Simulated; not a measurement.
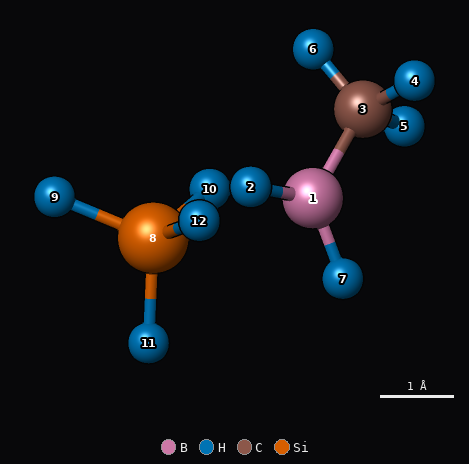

The starting structure (ball-and-stick view, seen at a tilt; atoms are numbered from 1 in the order of the input). Bond lengths as drawn: B–C 1.57 Å, B–H 1.19 to 1.20 Å, C–H 1.10 Å and H–Si 1.48 Å.

## Geometry relaxation, with input and output: CH₉BSi (part 1 of 2)

- system: CH₉BSi
- method: RKS B3LYP-D4/6-31G*

It belongs to a series of runs on one base structure; here: end point A relaxed. Figures and captions count atoms from 1; the log counts them from 0 in places.

Input file:
```yaml
crystal:
  periodic: [false, false, false]
  atoms:
    - { symbol: B, position_ang: [0.095809, -0.332362, 0.004729] }
    - { symbol: H, position_ang: [0.127797, -0.731185, 1.126306] }
    - { symbol: C, position_ang: [1.412574, -0.225546, -0.847485] }
    - { symbol: H, position_ang: [1.646138, -1.252595, -1.178851] }
    - { symbol: H, position_ang: [1.325859, 0.386721, -1.751565] }
    - { symbol: H, position_ang: [2.289771, 0.108829, -0.271212] }
    - { symbol: H, position_ang: [-0.987617, -0.178544, -0.487627] }
    - { symbol: Si, position_ang: [0.012323, 2.612823, 1.108232] }
    - { symbol: H, position_ang: [0.59926, 3.014713, 2.411142] }
    - { symbol: H, position_ang: [0.847147, 3.121377, -0.007287] }
    - { symbol: H, position_ang: [-1.374085, 3.127574, 0.991787] }
    - { symbol: H, position_ang: [-0.010276, 1.136396, 1.070832] }
basis:
  gaussian: { orbitals: "6-31G*" }
hamiltonian:
  xc: b3lyp
  dispersion: d4
relax:
  f_tol: 0.03
  max_steps: 50
```

Machine: 1 thread of Arm Neoverse V1, 24 GiB of memory available, shared host.

Command:
```bash
dft run input.yaml --threads 1 --pin off --max-ram 2048MiB --backend cpu --events-out ev --progress --plain --runs-dir out
```

Log:
```
The last accepted step is kept in [file] (removed where the run ends without a failure and the disk answers)
Engine: dft, aarch64-unknown-linux-gnu
Functional definition: B3LYP
  parameter a0 = 0.2
  parameter ax = 0.72
  parameter ac = 0.81
  exchange = (1 - a0 - ax)*slater_x + ax*b88_x + a0*exact_x
  correlation = (1 - ac)*vwn_rpa_c + ac*lyp_c
805 factors; integrals over basis functions are off by at most 7.3e-4 eV
mean field evaluation 1: about -9733.0603 eV, gradient 4.0e1 eV
mean field evaluation 2: about -9732.1291 eV, gradient 4.3e1 eV
mean field evaluation 4: about -9736.9688 eV, gradient 5.4e-1 eV
mean field evaluation 8: about -9736.9791 eV, gradient 1.9e-2 eV
mean field -9736.97914957 eV, -357.8273837850 hartree, gradient 1.7e-5 eV, S^2 0.000000; 0 other end points of the search recorded, 0 dependent functions left out
the calculation of the forces begins
reference -9736.97939884 eV, -357.8273929457 hartree; 17, 17 occupied and 50, 50 virtual orbitals, 805 factors
relax step   1: F+E_penalty+E_count = -9737.25687549 eV  Δ(F+E_penalty+E_count) = +0.000e0 eV  max|allowed force component| = 4.324e-1 eV/Å  Δτ_max = 0.0000 Å  (23 SCF iters, accepted)
these checks for a lower state are left out or cut short: starts, cluster_reference, orbital_swaps, neighbouring_geometries, increment
805 factors; integrals over basis functions are off by at most 7.5e-4 eV
mean field evaluation 16: about -9736.9597 eV, gradient 3.1e0 eV
mean field -9737.02475000 eV, -357.8290595701 hartree, gradient 1.6e-5 eV, S^2 0.000000; 0 other end points of the search recorded, 0 dependent functions left out
[... from here on the field's lines of each further geometry are left out, up to the last ...]
relax step   2: F+E_penalty+E_count = -9737.29785293 eV  Δ(F+E_penalty+E_count) = -4.098e-2 eV  max|allowed force component| = 5.139e-1 eV/Å  Δτ_max = 0.1995 Å  (25 SCF iters, accepted)
relax step   3: F+E_penalty+E_count = -9737.31142872 eV  Δ(F+E_penalty+E_count) = -1.358e-2 eV  max|allowed force component| = 1.089e-1 eV/Å  Δτ_max = 0.0852 Å  (23 SCF iters, accepted)
relax step   4: F+E_penalty+E_count = -9737.31591436 eV  Δ(F+E_penalty+E_count) = -4.486e-3 eV  max|allowed force component| = 6.232e-2 eV/Å  Δτ_max = 0.0498 Å  (23 SCF iters, accepted)
relax step   5: F+E_penalty+E_count = -9737.32042075 eV  Δ(F+E_penalty+E_count) = -4.506e-3 eV  max|allowed force component| = 1.147e-1 eV/Å  Δτ_max = 0.0834 Å  (23 SCF iters, accepted)
relax step   6: F+E_penalty+E_count = -9737.32020945 eV  Δ(F+E_penalty+E_count) = +2.113e-4 eV  max|allowed force component| = 9.956e-2 eV/Å  Δτ_max = 0.0991 Å  (22 SCF iters, rejected (line search))
relax step   7: F+E_penalty+E_count = -9737.32327921 eV  Δ(F+E_penalty+E_count) = -2.858e-3 eV  max|allowed force component| = 3.212e-2 eV/Å  Δτ_max = 0.0481 Å  (22 SCF iters, accepted)
relax step   8: F+E_penalty+E_count = -9737.32517396 eV  Δ(F+E_penalty+E_count) = -1.895e-3 eV  max|allowed force component| = 4.602e-2 eV/Å  Δτ_max = 0.0729 Å  (22 SCF iters, accepted)
relax step   9: F+E_penalty+E_count = -9737.32350790 eV  Δ(F+E_penalty+E_count) = +1.666e-3 eV  max|allowed force component| = 1.817e-1 eV/Å  Δτ_max = 0.1467 Å  (25 SCF iters, rejected (line search))
relax step  10: F+E_penalty+E_count = -9737.32524765 eV  Δ(F+E_penalty+E_count) = -7.370e-5 eV  max|allowed force component| = 7.040e-2 eV/Å  Δτ_max = 0.0496 Å  (23 SCF iters, accepted)
relax step  11: F+E_penalty+E_count = -9737.32694204 eV  Δ(F+E_penalty+E_count) = -1.694e-3 eV  max|allowed force component| = 3.061e-2 eV/Å  Δτ_max = 0.0722 Å  (21 SCF iters, accepted)
relax step  12: F+E_penalty+E_count = -9737.32712374 eV  Δ(F+E_penalty+E_count) = -1.817e-4 eV  max|allowed force component| = 6.713e-2 eV/Å  Δτ_max = 0.0672 Å  (23 SCF iters, accepted)
relax step  13: F+E_penalty+E_count = -9737.32772199 eV  Δ(F+E_penalty+E_count) = -5.982e-4 eV  max|allowed force component| = 4.668e-2 eV/Å  Δτ_max = 0.0160 Å  (21 SCF iters, accepted)
relax step  14: F+E_penalty+E_count = -9737.32858798 eV  Δ(F+E_penalty+E_count) = -8.660e-4 eV  max|allowed force component| = 5.716e-2 eV/Å  Δτ_max = 0.0360 Å  (23 SCF iters, accepted)
relax step  15: F+E_penalty+E_count = -9737.32993705 eV  Δ(F+E_penalty+E_count) = -1.349e-3 eV  max|allowed force component| = 1.134e-1 eV/Å  Δτ_max = 0.1048 Å  (22 SCF iters, accepted)
relax step  16: F+E_penalty+E_count = -9737.33071988 eV  Δ(F+E_penalty+E_count) = -7.828e-4 eV  max|allowed force component| = 8.869e-2 eV/Å  Δτ_max = 0.0596 Å  (22 SCF iters, accepted)
relax step  17: F+E_penalty+E_count = -9737.33178587 eV  Δ(F+E_penalty+E_count) = -1.066e-3 eV  max|allowed force component| = 6.690e-2 eV/Å  Δτ_max = 0.0440 Å  (23 SCF iters, accepted)
relax step  18: F+E_penalty+E_count = -9737.33285146 eV  Δ(F+E_penalty+E_count) = -1.066e-3 eV  max|allowed force component| = 4.589e-2 eV/Å  Δτ_max = 0.0715 Å  (23 SCF iters, accepted)
relax step  19: F+E_penalty+E_count = -9737.33272964 eV  Δ(F+E_penalty+E_count) = +1.218e-4 eV  max|allowed force component| = 9.702e-2 eV/Å  Δτ_max = 0.0814 Å  (22 SCF iters, rejected (line search))
relax step  20: F+E_penalty+E_count = -9737.33325781 eV  Δ(F+E_penalty+E_count) = -4.064e-4 eV  max|allowed force component| = 5.513e-2 eV/Å  Δτ_max = 0.0397 Å  (23 SCF iters, accepted)
relax step  21: F+E_penalty+E_count = -9737.33373238 eV  Δ(F+E_penalty+E_count) = -4.746e-4 eV  max|allowed force component| = 3.317e-2 eV/Å  Δτ_max = 0.0827 Å  (21 SCF iters, accepted)
the calculation of the forces begins
reference -9737.05912719 eV, -357.8303229087 hartree; 17, 17 occupied and 50, 50 virtual orbitals, 805 factors
relax step  22: F+E_penalty+E_count = -9737.33388862 eV  Δ(F+E_penalty+E_count) = -1.562e-4 eV  max|allowed force component| = 1.872e-2 eV/Å  Δτ_max = 0.0104 Å  (21 SCF iters, accepted)
805 factors; integrals over basis functions are off by at most 7.8e-4 eV
mean field evaluation 128: about -9737.0589 eV, gradient 1.5e-5 eV
```

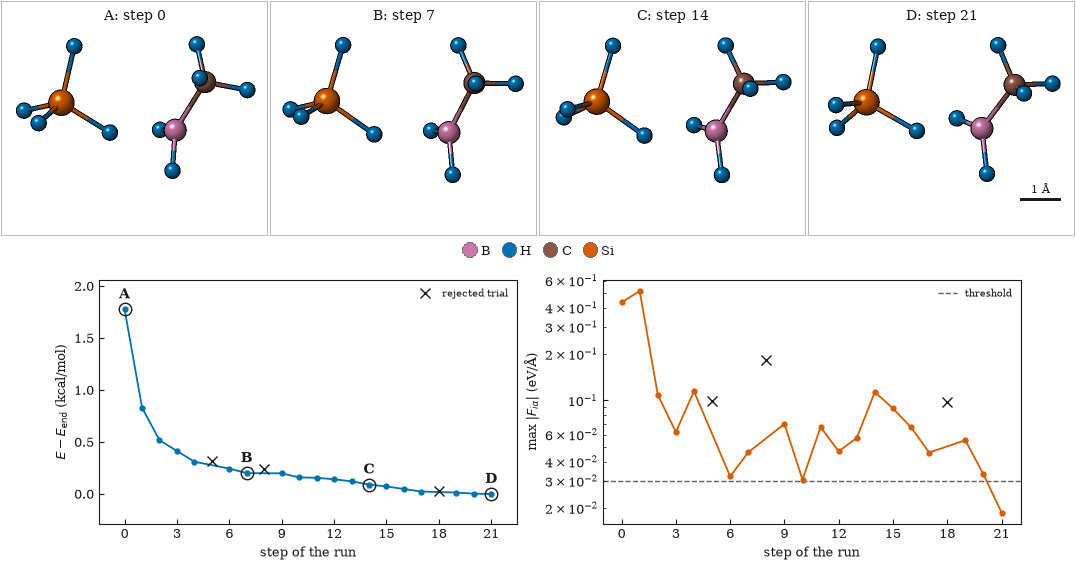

Frames of the relaxation (ball-and-stick view, seen at a tilt) above the curves, on which the letters mark them (the first geometry is step 0 here and step 1 in the log).

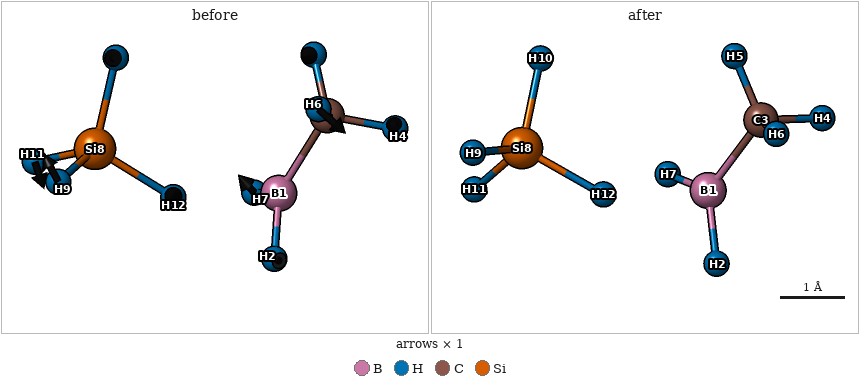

Before (left) and after (right) the relaxation, at one scale (ball-and-stick view, seen at a tilt). The black arrows give the displacements, at true length. The largest move after the best rigid fit is that of H6, 0.59 Å. By element the largest moves are H 0.59 Å, C 0.12 Å, Si 0.05 Å, B 0.05 Å. Among the contacts that change: Si8–H12 1.477 → 1.494 Å, B1–H2 1.191 → 1.198 Å, B1–C3 1.572 → 1.568 Å. The energy falls by 1.78 kcal/mol in 21 geometry steps. Largest force component: 0.43 eV/Å at the start, 0.019 eV/Å at the end. The line search rejected the trial steps at points 5, 8, 18 (counted from 0) and went back. (Atoms are counted from 1 in the order of the input.)

```
mean field -9737.05887891 eV, -357.8303137845 hartree, gradient 1.5e-5 eV, S^2 0.000000; 1 other end points of the search recorded, 0 dependent functions left out
the calculation of the forces begins
reference -9737.05912719 eV, -357.8303229087 hartree; 17, 17 occupied and 50, 50 virtual orbitals, 805 factors
Total energy: -9737.33413690 eV, -357.8404293290 hartree
Atom 0 at     0.097053    -0.305203    -0.038694 Å, force    -0.007766    -0.009389    -0.013055 eV/Å
Atom 1 at    -0.091114    -0.982410     0.931900 Å, force     0.000665     0.007834     0.004533 eV/Å
Atom 2 at     1.486094    -0.300281    -0.765093 Å, force     0.006004     0.018720     0.011754 eV/Å
Atom 3 at     1.461390    -1.173496    -1.441519 Å, force    -0.003981    -0.006868    -0.004163 eV/Å
Atom 4 at     1.667140     0.572664    -1.402022 Å, force     0.000659    -0.007421     0.005123 eV/Å
Atom 5 at     2.346036    -0.454354    -0.104024 Å, force     0.000082     0.000480    -0.006515 eV/Å
Atom 6 at    -0.860640     0.211112    -0.546385 Å, force     0.003119    -0.001412    -0.000133 eV/Å
Atom 7 at    -0.032092     2.655038     1.099541 Å, force    -0.003874    -0.001605     0.000994 eV/Å
Atom 8 at     0.649097     3.459572     2.147118 Å, force    -0.002665    -0.003592    -0.003689 eV/Å
Atom 9 at     0.396384     3.108754    -0.245967 Å, force    -0.003639    -0.004092     0.007393 eV/Å
Atom 10 at    -1.504042     2.768140     1.244453 Å, force     0.013164    -0.002186    -0.000903 eV/Å
Atom 11 at     0.369395     1.228664     1.289693 Å, force    -0.001769     0.009529    -0.001339 eV/Å
Dipole moment:     0.092018     0.138576    -0.000327 e Å
```

Trajectory as extended XYZ (Å, eV, eV/Å), 18 of the 22 frames kept, from step=1 to step=22:
```
12
Properties=species:S:1:pos:R:3:forces:R:3 step=1 energy=-9737.25687
B     0.0958   -0.3324    0.0047   -0.0339   0.1214  -0.0128
H     0.1278   -0.7312    1.1263    0.0369  -0.4324   0.0655
C     1.4126   -0.2255   -0.8475    0.1101   0.0847   0.1159
H     1.6461   -1.2526   -1.1789   -0.0153   0.0210  -0.0070
H     1.3259    0.3867   -1.7516    0.0077  -0.0077   0.0037
H     2.2898    0.1088   -0.2712   -0.1168  -0.0801  -0.0913
H    -0.9876   -0.1785   -0.4876    0.0191  -0.0300  -0.0233
Si    0.0123    2.6128    1.1082    0.0133   0.4120  -0.0374
H     0.5993    3.0147    2.4111    0.0113   0.0025   0.0097
H     0.8471    3.1214   -0.0073   -0.0041   0.0034  -0.0017
H    -1.3741    3.1276    0.9918   -0.0068  -0.0139  -0.0036
H    -0.0103    1.1364    1.0708   -0.0216  -0.0808  -0.0176
12
Properties=species:S:1:pos:R:3:forces:R:3 step=2 energy=-9737.29785
B     0.1009   -0.3538    0.0274   -0.0422  -0.5139   0.0391
H     0.1342   -0.9277    1.0920    0.0249   0.1993  -0.1502
C     1.4102   -0.2235   -0.8342    0.0602   0.1663   0.0575
H     1.6321   -1.2415   -1.2009   -0.0482   0.0119   0.0324
H     1.3208    0.4144   -1.7209    0.0131   0.0180   0.0333
H     2.2954    0.0824   -0.2606   -0.0196  -0.0379  -0.0385
H    -0.9803   -0.2049   -0.4719    0.0080   0.1260   0.0471
Si    0.0129    2.6712    1.1006    0.0147   0.0903   0.0326
H     0.6018    3.0501    2.4102   -0.0039   0.0328  -0.0229
H     0.8507    3.1692   -0.0159   -0.0118   0.0197  -0.0037
H    -1.3805    3.1660    0.9884    0.0102   0.0183  -0.0096
H    -0.0135    1.1863    1.0547   -0.0053  -0.1308  -0.0169
12
Properties=species:S:1:pos:R:3:forces:R:3 step=3 energy=-9737.31143
B     0.0934   -0.3989    0.0306    0.0147  -0.0764   0.0354
H     0.1347   -0.9515    1.1002    0.0137   0.0496  -0.1089
C     1.4051   -0.2088   -0.8175    0.0176  -0.0017  -0.0035
H     1.6233   -1.2067   -1.2412   -0.0103   0.0474  -0.0019
H     1.3166    0.4803   -1.6670    0.0004  -0.0395   0.0684
H     2.2908    0.0605   -0.2269   -0.0471  -0.0330  -0.0273
H    -0.9897   -0.2163   -0.4539    0.0270  -0.0078   0.0030
Si    0.0214    2.6651    1.0830    0.0000   0.0105   0.0394
H     0.6130    3.0552    2.3878   -0.0012   0.0204  -0.0127
H     0.8535    3.1687   -0.0355   -0.0033  -0.0018  -0.0111
H    -1.3699    3.1659    0.9721   -0.0014   0.0107  -0.0062
H    -0.0075    1.1748    1.0374   -0.0100   0.0217   0.0254
12
Properties=species:S:1:pos:R:3:forces:R:3 step=5 energy=-9737.32042
B     0.1091   -0.4585    0.0182    0.0535   0.0470  -0.0730
H     0.1581   -0.9944    1.0867   -0.0148  -0.0459   0.0478
C     1.4184   -0.2419   -0.8213    0.0406  -0.0214  -0.0244
H     1.5871   -1.2042   -1.3458   -0.0205   0.1147   0.0357
H     1.3479    0.5294   -1.6004    0.0113  -0.0913   0.0679
H     2.3194   -0.0691   -0.2168   -0.0699  -0.0122  -0.0622
H    -0.9723   -0.2600   -0.4598    0.0016  -0.0144  -0.0128
Si    0.0030    2.7115    1.0993    0.0015  -0.0439  -0.0082
H     0.6031    3.1430    2.3869    0.0014   0.0050  -0.0021
H     0.8215    3.1987   -0.0378    0.0012  -0.0059  -0.0007
H    -1.3876    3.2150    0.9843   -0.0056  -0.0005   0.0033
H    -0.0231    1.2186    1.0754   -0.0005   0.0689   0.0288
```

The B3LYP-D4/6-31G* relaxation behind this (12 atoms in its input) took 65 s (wall time) on one thread of Arm Neoverse V1. The machine was shared, so the time is rough. The program was a development build.
